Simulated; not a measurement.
# Surface bands of Ge(111)-(1x1)-Au, T4 site, H below

Aim: the slab bands of Ge(111)-(1x1)-Au, T4 site, H below, with their weight on the outer layers.

Method: plane-wave DFT, LDA, built-in PAW, in the first sound run; inputs show where later runs differ.

## 1. Starting point

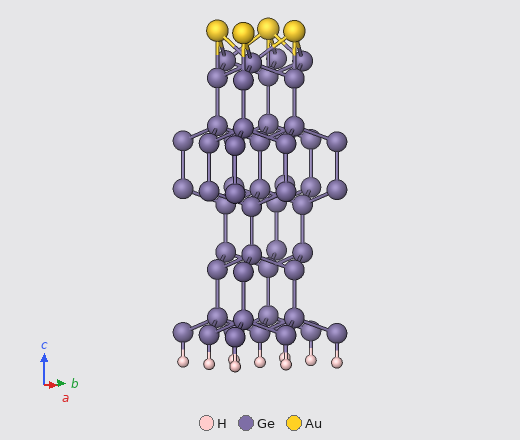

The cell as given, from the side, with the c axis up (hydrogen pink, germanium purple, gold yellow). 2×2×1 cells are drawn. Some periodic images of atoms are drawn too.

The cell holds 12 atoms: 1 H, 10 Ge and 1 Au. Cell: a = 4.002 Å, b = 4.002 Å, c = 34.988 Å, α = 90.0°, β = 90.0°, γ = 120.0°. Vacuum lies along c.

## 2. Relaxing the slab

The structure is relaxed first, because levels and dipoles at a surface follow the positions of the outer atoms.

Input file input.yaml:

```yaml
crystal:
  lattice:
    - [4.00222438, 0.0, 0.0]
    - [-2.00111219, 3.46602799, 0.0]
    - [0.0, 0.0, 34.9881607254]
  atoms:
    - { symbol: H, position: [0.0, 0.0, 0.257229869] }
    - { symbol: Ge, position: [0.0, 0.0, 0.3001015138] }
    - { symbol: Ge, position: [0.66666667, 0.33333333, 0.3234508587] }
    - { symbol: Ge, position: [0.66666667, 0.33333333, 0.3934988933] }
    - { symbol: Ge, position: [0.33333333, 0.66666667, 0.4168482382] }
    - { symbol: Ge, position: [0.33333333, 0.66666667, 0.4868962727] }
    - { symbol: Ge, position: [0.0, 0.0, 0.5102456176] }
    - { symbol: Ge, position: [0.0, 0.0, 0.5802936522] }
    - { symbol: Ge, position: [0.66666667, 0.33333333, 0.6036429971] }
    - { symbol: Ge, position: [0.66666667, 0.33333333, 0.6736910316] }
    - { symbol: Ge, position: [0.33333333, 0.66666667, 0.6970403765] }
    - { symbol: Au, position: [0.66666667, 0.33333333, 0.742770131] }
kpoints:
  mp_grid: { grid: [12, 12, 1] }
hamiltonian:
  xc: lda
scf:
  occupations: { method: fermi_dirac, width: 0.1 }
  convergence: { dr2_threshold: 1.0e-08 }
efield:
  axis: 3
  dipole_correction: true
  ramp_position: 0.97
  ramp_width: 0.06
relax:
  f_tol: 0.01
  max_steps: 60
  constraints: [{ sites: [1, 2, 3, 4] }]
output:
  write_potential: true
  write_density: true
  volumetric_format: npy
```

The run is started by

```
> dft run input.yaml --threads 4 --pin off --max-ram 12288MiB --backend cpu --events-out ev --progress --plain --runs-dir out
```

Numbers of over 12 decimals in the logs are rounded to 6 here.

What it wrote:

```text
Engine: dft, aarch64-unknown-linux-gnu
Pseudopotentials: kind: paw
Pseudopotential: H, paw, valence charge 1, recommended cutoff 420 eV (normal), H.paw
Pseudopotential: Ge, paw, valence charge 14, recommended cutoff 420 eV (normal), Ge.paw
Pseudopotential: Au, paw, valence charge 19, recommended cutoff 420 eV (normal), Au.paw
Functional definition: SPW92
  exchange = slater_x
  correlation = pw_c
Crystal: 12 atoms, lattice volume = 485.350 Å³
Basis set: ecut = 420 eV, 9549 PW (Γ)
Bands: 96, of which v1, the nominal top of the filled ones, is band 80 counted from 1 (79 counted from 0)
Symmetry: 6 space group operations
Space group: P3m1 (ITA 156), of the structure as read, at distance tolerance 7.9e-5 Å
k-points: 19 of 144 (time reversal used)
Non-local potential: H, projectors of the file, l = 0: 2, l = 1: 1
Non-local potential: Ge, projectors of the file, l = 0: 2, l = 1: 2, l = 2: 3, l = 3: 1
Non-local potential: Au, projectors of the file, l = 0: 3, l = 1: 2, l = 2: 2, l = 3: 1
PAW form: soft (Blöchl's): semilocal exchange-correlation on the pseudo side does not see the compensation charge
PAW frozen core: Ge, regenerated for the run's functional, and the local potential with it (the file was generated under x = pbe(κ = 0.804, μ = 0.219515), c = pbe(β = 0.066725))
PAW frozen core: Au, regenerated for the run's functional, and the local potential with it (the file was generated under x = pbe(κ = 0.804, μ = 0.219515), c = pbe(β = 0.066725))
PAW one-centre angular grid: H, 110 points (default); XC on 64 Gauss nodes
PAW one-centre angular grid: Ge, 590 points (default); XC on 64 Gauss nodes
PAW one-centre angular grid: Au, 590 points (default); XC on 64 Gauss nodes
Initial density: superposition of atomic densities (neutral atoms: chi_scale 0, normalization atom), corrected by the library's trained network
Initial wavefunctions: pseudopotential atomic-orbital guess
Functional: x = slater, c = lda
SCF iter   1: F=—  HF=-55035.039867 eV  |F-HF|=—  |Δ(HF+E_count)|=         —  Δρ=4.38e-3  dr2=7.73e-2  ethr=1.77e-3  p=-0.050 e·Å  D=-1.85e-2 V/Å  ΔV_dip=0.65 eV  dr2_dipole=2.71e-3  V_vac-E_F(+/−)=5.21/4.56 eV  ⟨swp⟩=6.5  Hψ=6784  notcnv=0  defer=19
efield: sawtooth ramp at fractional position 0.9700 (set: `efield.ramp_position`, or a place that a band, a saddle search or an elastic batch's reference lends), width 0.0600; the density the first Hamiltonian is built on has a dipole p = -0.050 e·Å; the dipole correction subtracts the counter field D = -1.85e-2 V/Å, which shifts the + side's vacuum level by +0.65 eV against the − side's; the planar-averaged density in the ramp window peaks in size at 1.9e-5 e/Å³
preconditioner: auto → LDOS  [metal: Δε(μ)=0.131 eV  Ē_g=21.244 eV  σ=0.100 eV  W_gap=0.31  n_scr=114 (ndim 8)  ℏωp=20.8 eV  f_vac=0.468  D(μ)=1.30/eV (n_scr^D=6)  β→1.0]
SCF iter   2: F=—  HF=-55035.042490 eV  |F-HF|=—  |Δ(HF+E_count)|=   2.62e-3  Δρ=2.61e-3  dr2=7.81e-2  ethr=4.83e-5  p=-0.080 e·Å  D=-2.98e-2 V/Å  ΔV_dip=1.04 eV  dr2_dipole=4.16e-3  V_vac-E_F(+/−)=5.25/4.21 eV  ⟨swp⟩=2.1  Hψ=3845  notcnv=0  defer=66
SCF iter   3: F=—  HF=-55035.025692 eV  |F-HF|=—  |Δ(HF+E_count)|=   1.68e-2  Δρ=9.19e-4  dr2=2.27e-2  ethr=4.83e-5  p=-0.059 e·Å  D=-2.19e-2 V/Å  ΔV_dip=0.77 eV  dr2_dipole=2.18e-4  V_vac-E_F(+/−)=5.22/4.45 eV  ⟨swp⟩=2.1  Hψ=3488  notcnv=0  defer=66
SCF iter   4: F=—  HF=-55035.021250 eV  |F-HF|=—  |Δ(HF+E_count)|=   4.44e-3  Δρ=3.16e-4  dr2=2.43e-3  ethr=1.42e-5  p=-0.070 e·Å  D=-2.60e-2 V/Å  ΔV_dip=0.91 eV  dr2_dipole=2.52e-4  V_vac-E_F(+/−)=5.23/4.32 eV  ⟨swp⟩=2.0  Hψ=2123  notcnv=0  defer=66
SCF iter   5: F=—  HF=-55035.020765 eV  |F-HF|=—  |Δ(HF+E_count)|=   4.84e-4  Δρ=9.07e-5  dr2=2.52e-4  ethr=1.52e-6  p=-0.066 e·Å  D=-2.45e-2 V/Å  ΔV_dip=0.86 eV  dr2_dipole=1.02e-5  V_vac-E_F(+/−)=5.24/4.38 eV  ⟨swp⟩=2.1  Hψ=2160  notcnv=0  defer=66
SCF iter   6: F=—  HF=-55035.020731 eV  |F-HF|=—  |Δ(HF+E_count)|=   3.50e-5  Δρ=2.73e-5  dr2=4.59e-6  ethr=1.58e-7  p=-0.067 e·Å  D=-2.51e-2 V/Å  ΔV_dip=0.88 eV  dr2_dipole=8.86e-7  V_vac-E_F(+/−)=5.24/4.36 eV  ⟨swp⟩=2.1  Hψ=2134  notcnv=0  defer=66
SCF iter   7: F=—  HF=-55035.020800 eV  |F-HF|=—  |Δ(HF+E_count)|=   6.99e-5  Δρ=1.17e-5  dr2=7.29e-7  ethr=2.87e-9  p=-0.067 e·Å  D=-2.51e-2 V/Å  ΔV_dip=0.88 eV  dr2_dipole=5.85e-8  V_vac-E_F(+/−)=5.24/4.36 eV  ⟨swp⟩=2.2  Hψ=3113  notcnv=0  defer=52
SCF iter   8: F=—  HF=-55035.020801 eV  |F-HF|=—  |Δ(HF+E_count)|=   4.01e-7  Δρ=3.81e-6  dr2=9.56e-8  ethr=4.55e-10  p=-0.067 e·Å  D=-2.51e-2 V/Å  ΔV_dip=0.88 eV  dr2_dipole=5.03e-9  V_vac-E_F(+/−)=5.24/4.36 eV  ⟨swp⟩=2.0  Hψ=2083  notcnv=0  defer=52
SCF iter   9: F=-55035.020801 eV  HF=-55035.020801 eV  |F-HF|=4.19e-9  |Δ(HF+E_count)|=   4.05e-8  Δρ=9.89e-7  dr2=9.65e-9  ethr=6.25e-12  p=-0.067 e·Å  D=-2.51e-2 V/Å  ΔV_dip=0.88 eV  dr2_dipole=1.43e-9  V_vac-E_F(+/−)=5.24/4.36 eV  ⟨swp⟩=6.6  Hψ=11794  notcnv=0
SCF 1 converged in 9 iterations: F = -55035.020801 eV  dr2 = 9.65e-9
  greatest PAW one-centre occupation: 1.002 electrons in one spin orbital (limit 2), on the Au atom at site 11 (counted from 0), in its partial waves of l = 0
relax step   1: F+E_penalty+E_count = -55035.02080082 eV  Δ(F+E_penalty+E_count) = +0.000e0 eV  max|allowed force component| = 1.259e0 eV/Å  Δτ_max = 0.0000 Å  (9 SCF iters, accepted)
Initial density: handed on by an earlier stage of this run
Initial wavefunctions: those handed on with the density
iter 1 solved again at ethr=2.19e-5 eV; its pass at ethr=3.10e-3 eV (dr2=3.51e-2 eV) is discarded
SCF iter   1: F=—  HF=-55035.186023 eV  |F-HF|=—  |Δ(HF+E_count)|=         —  Δρ=2.73e-3  dr2=3.13e-2  ethr=2.19e-5  p=-0.067 e·Å  D=-2.51e-2 V/Å  ΔV_dip=0.88 eV  dr2_dipole=1.75e-4  V_vac-E_F(+/−)=5.22/4.34 eV  ⟨swp⟩=2.1  Hψ=5925  notcnv=0  defer=61
efield: sawtooth ramp at fractional position 0.9700 (set: `efield.ramp_position`, or a place that a band, a saddle search or an elastic batch's reference lends), width 0.0600; the density the first Hamiltonian is built on has a dipole p = -0.067 e·Å; the dipole correction subtracts the counter field D = -2.51e-2 V/Å, which shifts the + side's vacuum level by +0.88 eV against the − side's; the planar-averaged density in the ramp window peaks in size at 1.1e-5 e/Å³
preconditioner: auto → LDOS  [metal: Δε(μ)=0.071 eV  Ē_g=21.242 eV  σ=0.100 eV  W_gap=0.18  n_scr=114 (ndim 8)  ℏωp=20.8 eV  f_vac=0.465  D(μ)=1.87/eV (n_scr^D=8)  β→1.0]
[...]
SCF 3 converged in 10 iterations: F = -55035.251950 eV  dr2 = 1.62e-9
relax step   3: F+E_penalty+E_count = -55035.25195001 eV  Δ(F+E_penalty+E_count) = -7.075e-2 eV  max|allowed force component| = 1.689e-1 eV/Å  Δτ_max = 0.1925 Å  (10 SCF iters, accepted)
[...]
relax step   4: F+E_penalty+E_count = -55035.26520720 eV  Δ(F+E_penalty+E_count) = -1.326e-2 eV  max|allowed force component| = 4.062e-2 eV/Å  Δτ_max = 0.1181 Å  (9 SCF iters, accepted)
[...]
relax step   5: F+E_penalty+E_count = -55035.26600657 eV  Δ(F+E_penalty+E_count) = -7.994e-4 eV  max|allowed force component| = 1.356e-2 eV/Å  Δτ_max = 0.0380 Å  (8 SCF iters, accepted)
SCF iter   1: F=—  HF=-55035.266027 eV  |F-HF|=—  |Δ(HF+E_count)|=         —  Δρ=2.30e-4  dr2=1.99e-4  ethr=1.60e-6  p=-0.059 e·Å  D=-2.19e-2 V/Å  ΔV_dip=0.77 eV  dr2_dipole=5.80e-6  V_vac-E_F(+/−)=5.20/4.44 eV  ⟨swp⟩=2.8  Hψ=3018  notcnv=0  defer=62
efield: sawtooth ramp at fractional position 0.9700 (set: `efield.ramp_position`, or a place that a band, a saddle search or an elastic batch's reference lends), width 0.0600; the density the first Hamiltonian is built on has a dipole p = -0.059 e·Å; the dipole correction subtracts the counter field D = -2.19e-2 V/Å, which shifts the + side's vacuum level by +0.77 eV against the − side's; the planar-averaged density in the ramp window peaks in size at 1.6e-5 e/Å³
preconditioner: auto → LDOS  [metal: Δε(μ)=0.068 eV  Ē_g=21.203 eV  σ=0.100 eV  W_gap=0.17  n_scr=114 (ndim 8)  ℏωp=20.8 eV  f_vac=0.461  D(μ)=2.53/eV (n_scr^D=10)  β→1.0]
SCF iter   2: F=—  HF=-55035.266000 eV  |F-HF|=—  |Δ(HF+E_count)|=   2.74e-5  Δρ=7.69e-5  dr2=1.10e-4  ethr=1.24e-7  p=-0.058 e·Å  D=-2.18e-2 V/Å  ΔV_dip=0.76 eV  dr2_dipole=7.70e-7  V_vac-E_F(+/−)=5.20/4.44 eV  ⟨swp⟩=2.2  Hψ=3620  notcnv=0  defer=62
SCF iter   3: F=—  HF=-55035.265995 eV  |F-HF|=—  |Δ(HF+E_count)|=   4.88e-6  Δρ=3.39e-5  dr2=1.26e-5  ethr=6.90e-8  p=-0.059 e·Å  D=-2.19e-2 V/Å  ΔV_dip=0.77 eV  dr2_dipole=4.06e-7  V_vac-E_F(+/−)=5.21/4.44 eV  ⟨swp⟩=2.0  Hψ=3267  notcnv=0  defer=62
SCF iter   4: F=—  HF=-55035.266064 eV  |F-HF|=—  |Δ(HF+E_count)|=   6.85e-5  Δρ=1.17e-5  dr2=2.30e-6  ethr=7.88e-9  p=-0.059 e·Å  D=-2.18e-2 V/Å  ΔV_dip=0.76 eV  dr2_dipole=3.44e-7  V_vac-E_F(+/−)=5.21/4.44 eV  ⟨swp⟩=2.0  Hψ=3282  notcnv=0  defer=62
SCF iter   5: F=—  HF=-55035.266063 eV  |F-HF|=—  |Δ(HF+E_count)|=   2.19e-7  Δρ=4.06e-6  dr2=2.62e-7  ethr=1.44e-9  p=-0.059 e·Å  D=-2.19e-2 V/Å  ΔV_dip=0.76 eV  dr2_dipole=1.22e-8  V_vac-E_F(+/−)=5.21/4.44 eV  ⟨swp⟩=2.0  Hψ=2154  notcnv=0  defer=62
SCF iter   6: F=—  HF=-55035.266063 eV  |F-HF|=—  |Δ(HF+E_count)|=   1.87e-8  Δρ=1.76e-6  dr2=6.05e-8  ethr=1.64e-10  p=-0.059 e·Å  D=-2.19e-2 V/Å  ΔV_dip=0.77 eV  dr2_dipole=4.19e-10  V_vac-E_F(+/−)=5.21/4.44 eV  ⟨swp⟩=2.1  Hψ=2229  notcnv=0  defer=62
SCF iter   7: F=-55035.266063 eV  HF=-55035.266063 eV  |F-HF|=7.73e-9  |Δ(HF+E_count)|=   4.66e-9  Δρ=6.49e-7  dr2=9.22e-9  ethr=6.25e-12  p=-0.059 e·Å  D=-2.19e-2 V/Å  ΔV_dip=0.76 eV  dr2_dipole=2.79e-9  V_vac-E_F(+/−)=5.21/4.44 eV  ⟨swp⟩=7.1  Hψ=11002  notcnv=0
SCF 6 converged in 7 iterations: F = -55035.266063 eV  dr2 = 9.22e-9
relax step   6: F+E_penalty+E_count = -55035.26606344 eV  Δ(F+E_penalty+E_count) = -5.686e-5 eV  max|allowed force component| = 8.129e-3 eV/Å  Δτ_max = 0.0117 Å  (7 SCF iters, accepted)
NSCF: frozen V_eff on 19 k-points
the band table was solved once a step of the walk had ended and its energy, with any forces and stress, was formed, with the checks that follow a solve (8423 applications of the Hamiltonian). They found nothing against the state; the energy, forces and stress were not computed again (output.eigenvalues in the input reference)
WARN: The output density's exchange-correlation potential varies sharply where the density is thin. Do not read a vacuum level from v_tot or v_xc, or from such a field of the output density. On a cell that repeats whose density bears no net charge and no dipole along the vacuum's axis use v_es (v_loc + v_h of the components); under efield.dipole_correction with no amplitude use v_es + v_field, which holds any externa [...]
SCF converged after 7 iterations
Free energy (F): -55035.266063 eV
Harris-Foulkes:  -55035.266063 eV  (|F-HF|=7.73e-9)
Internal energy: -55035.185359 eV  (E = F + TS)
E sigma→0 (E₀):  -55035.225711 eV
Entropy (-TS):   -0.080704 eV (-6.725 meV/atom)
Fermi energy:    2.124057 eV
Dipole field:    D = -0.021907 V/Å  (p = -0.058760 e·Å, saw-weighted, corrected)
Work function:   Φ+ = 5.2074 eV   Φ− = 4.4410 eV
Levels:          The Fermi level and band energies are counted from a zero that moves with the ramp; work functions are not
--- Per-component energies (eV) ---
  E_band       = -2939.829666
  E_kinetic    = 1735.230379
  E_local      = -249272.900489  (includes V_loc(G=0)·N_el)
  E_nonlocal   = 4295.580896
  E_hartree    = 122383.420328
  E_xc         = -984.918611
  E_vxc        = -934.265606  (∫ρ·V_xc dr)
  E_paw        = -28834.699762  (= ΣΔE_a)
  E_vpaw       = -3533.662724  (= ΣTr[D̂ρ^β])
  E_aug_tail   = 0.003181  (compensation charges beyond the density's cutoff)
  E_efield     = 0.000644  (sawtooth field / dipole correction)
  E_vefield    = 3.363849  (∫n·V_field dr)
  E_ewald      = 95623.492094
  E_core_change = 19.605980  (= ΣΔE_core)
  E_smearing   = -0.080704  (= −TS)
  E_closure    = 0.000000  (closes the sum)
  Σ components = -55035.266063   (vs F -55035.266063, Δ=0.00e0)
--- Forces (eV/Å), atoms counted from 1 ---
  atom   1  H      0.00000000    -0.00000000    -0.00009866
  atom   2  Ge     0.00000000     0.00000000     0.36716797
  atom   3  Ge     0.00000000    -0.00000000    -0.13707222
  atom   4  Ge    -0.00000000     0.00000000    -0.12607883
  atom   5  Ge    -0.00000000    -0.00000000    -0.10008066
  atom   6  Ge     0.00000000     0.00000000    -0.00221724
  atom   7  Ge    -0.00000000    -0.00000000     0.00035828
  atom   8  Ge     0.00000000     0.00000000     0.00110573
  atom   9  Ge    -0.00000000    -0.00000000    -0.00812934
  atom  10  Ge     0.00000000     0.00000000     0.00728197
  atom  11  Ge     0.00000000    -0.00000000     0.00085930
  atom  12  Au    -0.00000000    -0.00000000    -0.00288910
  max |Σ_I F_I| component: 2.07e-4 eV/Å
--- Band table (eV; the first three rows and the last of 19) ---
  k-point 0: bands = [... 76 lower, 2.0604, 2.0604, 2.2231, 2.3715, 2.6613, 2.9871, 3.0458, 3.0458, ... 12 higher]
  k-point 1: bands = [... 76 lower, 1.5113, 1.9346, 2.1609, 2.9067, 3.1105, 3.1372, 3.4118, 3.6338, ... 12 higher]
  k-point 2: bands = [... 76 lower, 1.1656, 1.6143, 1.6643, 2.5786, 3.0826, 3.7940, 3.8417, 3.9612, ... 12 higher]
  k-point 18: bands = [... 76 lower, -0.3475, -0.3185, 0.2341, 1.4809, 2.0409, 3.4069, 4.1371, 4.2806, ... 12 higher]
--- Relaxed structure (6 steps of the walk, 6 accepted, 0 SCFs on fresh bases) ---
  F+E_penalty+E_count = -55035.26606344 eV   max|allowed force component| = 8.129e-3 eV/Å
  atoms:
    - { symbol: H, position: [-4.8430535530173805e-17, 2.7243374540460906e-17, 0.255859] }
    - { symbol: Ge, position: [-4.7287276706707395e-17, 2.775557561562891e-17, 0.3001015138] }
    - { symbol: Ge, position: [0.666667, 0.333333, 0.3234508587] }
    - { symbol: Ge, position: [0.666667, 0.333333, 0.393499] }
    - { symbol: Ge, position: [0.333333, 0.666667, 0.416848] }
    - { symbol: Ge, position: [0.333333, 0.666667, 0.486448] }
    - { symbol: Ge, position: [-4.794303307275416e-17, 2.7461784648226605e-17, 0.509459] }
    - { symbol: Ge, position: [-4.822154793172251e-17, 2.7337004845713192e-17, 0.579173] }
    - { symbol: Ge, position: [0.666667, 0.333333, 0.602319] }
    - { symbol: Ge, position: [0.666667, 0.333333, 0.673286] }
    - { symbol: Ge, position: [0.333333, 0.666667, 0.710905] }
    - { symbol: Au, position: [0.666667, 0.333333, 0.747063] }
```

It took 2.6 min on 4 threads of Arm Neoverse V1, shared host; peak memory 1.5 GiB.

Relaxation path:

| step | energy less that of the first step (eV) | largest force component (eV/Å) |
| --- | --- | --- |
| 1 | 0.0000 | 1.2592 |
| 2 | -0.1604 | 0.6180 |
| 3 | -0.2311 | 0.1689 |
| 4 | -0.2444 | 0.0406 |
| 5 | -0.2452 | 0.0136 |
| 6 | -0.2453 | 0.0081 |

Forces are held to the 6 operations that the run works with; a distortion that breaks them can't arise in this run.

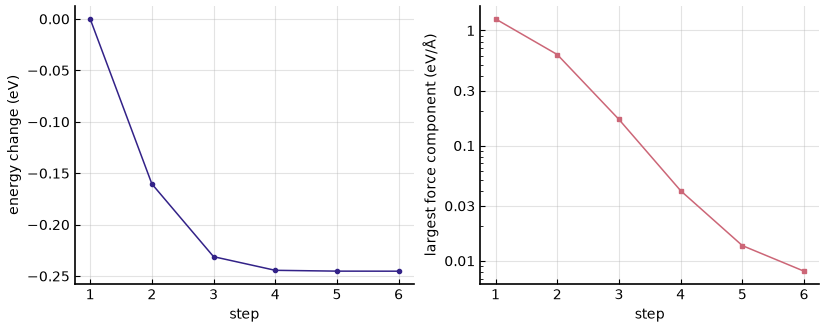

Energy and largest force along the relaxation.

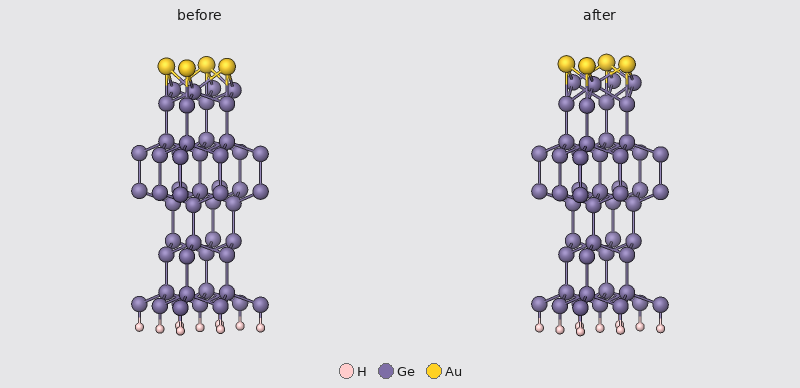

Before and after, at one scale.

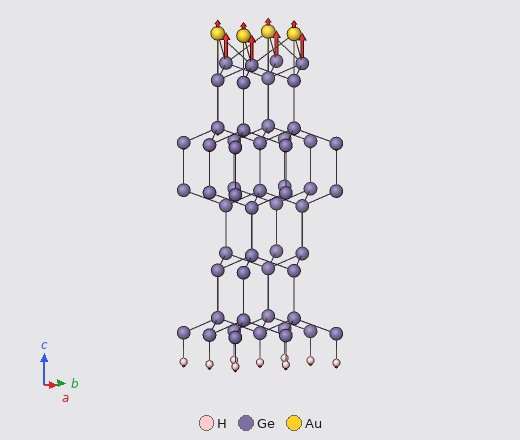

Displacements in the relaxation, exaggerated; the longest in the cell stands for 0.49 Å. 2×2×1 cells are drawn. Some periodic images of atoms are drawn too.

The atoms that moved most (Å):

```csv
atom,dx,dy,dz,length
Ge11,0.000,0.000,0.485,0.485
Au12,0.000,0.000,0.150,0.150
H1,0.000,0.000,-0.048,0.048
Ge9,0.000,0.000,-0.046,0.046
Ge8,0.000,0.000,-0.039,0.039
Ge7,0.000,0.000,-0.028,0.028
Ge6,0.000,0.000,-0.016,0.016
Ge10,0.000,0.000,-0.014,0.014
```

The relaxed structure:

```cif
data_structure
_symmetry_space_group_name_H-M 'P 1'
_symmetry_Int_Tables_number 1
_cell_length_a 4.0022
_cell_length_b 4.0022
_cell_length_c 34.9882
_cell_angle_alpha 90.000
_cell_angle_beta 90.000
_cell_angle_gamma 120.000
_cell_volume 485.35
loop_
_atom_site_label
_atom_site_type_symbol
_atom_site_fract_x
_atom_site_fract_y
_atom_site_fract_z
_atom_site_occupancy
H1 H 0.00000 0.00000 0.25586 1
Ge2 Ge 0.00000 0.00000 0.30010 1
Ge3 Ge 0.66667 0.33333 0.32345 1
Ge4 Ge 0.66667 0.33333 0.39350 1
Ge5 Ge 0.33333 0.66667 0.41685 1
Ge6 Ge 0.33333 0.66667 0.48645 1
Ge7 Ge 0.00000 0.00000 0.50946 1
Ge8 Ge 0.00000 0.00000 0.57917 1
Ge9 Ge 0.66667 0.33333 0.60232 1
Ge10 Ge 0.66667 0.33333 0.67329 1
Ge11 Ge 0.33333 0.66667 0.71091 1
Au12 Au 0.66667 0.33333 0.74706 1
```

This step gave:

```
energy at zero smearing        : -55035.2257 eV
work function, upper face      : 5.207 eV
work function, lower face      : 4.441 eV
dipole along the normal        : -0.05876 e·Å
step between the vacuum levels : 0.7665 eV
```

The relaxation took 6 steps and lowered the energy by 0.25 eV; the largest force on the free atoms ends at 0.0081 eV/Å.

The work function of the upper face is 5.21 eV.

[end of part 1 of 3]

[Logs are printed without paths, hosts, clocks, repeated set-up lines and the standing remarks that a program may print on its own settings, such as how far it seeks lower states.]

[Hosts, paths, dates, database ids (printed as entryN), source tags and the programs' standing remarks are cut or masked in the printed files.]

[Maps of the electrostatic potential energy from the program leave out the sawtooth potential of an applied field or a dipole correction, so their vacuum need not be flat; planar profiles and work functions include it.]
